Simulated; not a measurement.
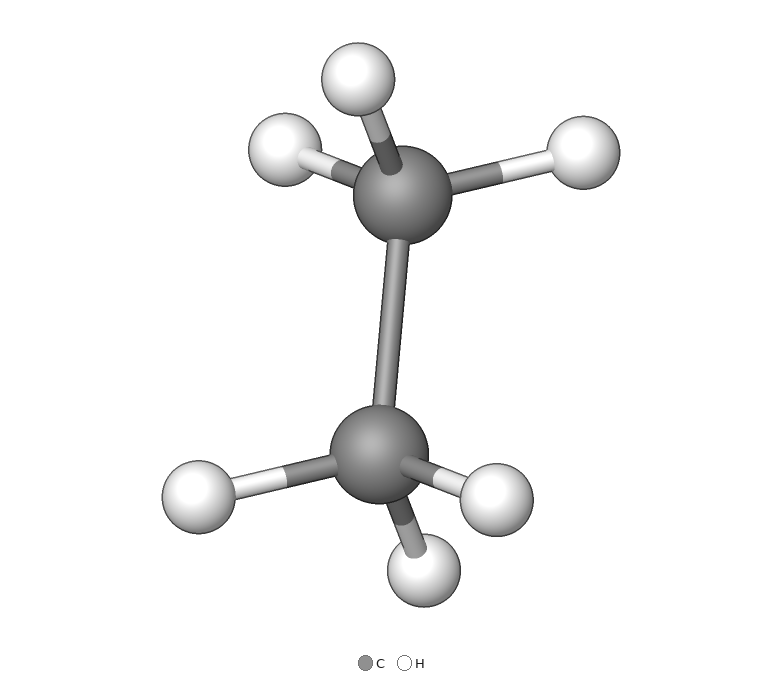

Harmonic vibrations computed with RKS PBE0-D4/def2-TZVP at a stationary point of the same level.

### Minimum or transition state?

A minimum: no imaginary frequency, and the lowest mode lies at 309 cm⁻¹.

### List the wavenumbers.

18 modes: 309, 822, 822, 1026, 1217, 1217, 1399, 1417, 1495, 1495, 1497, 1497, 3049, 3050, 3105, 3105, 3131, 3131 cm⁻¹.

Cost: the PBE0-D4/def2-TZVP vibrational analysis behind this (8 atoms in its input) needed 15 s (wall time) on 4 threads of Arm Neoverse V2. The host was shared, so the time is rough. The program was a development build.
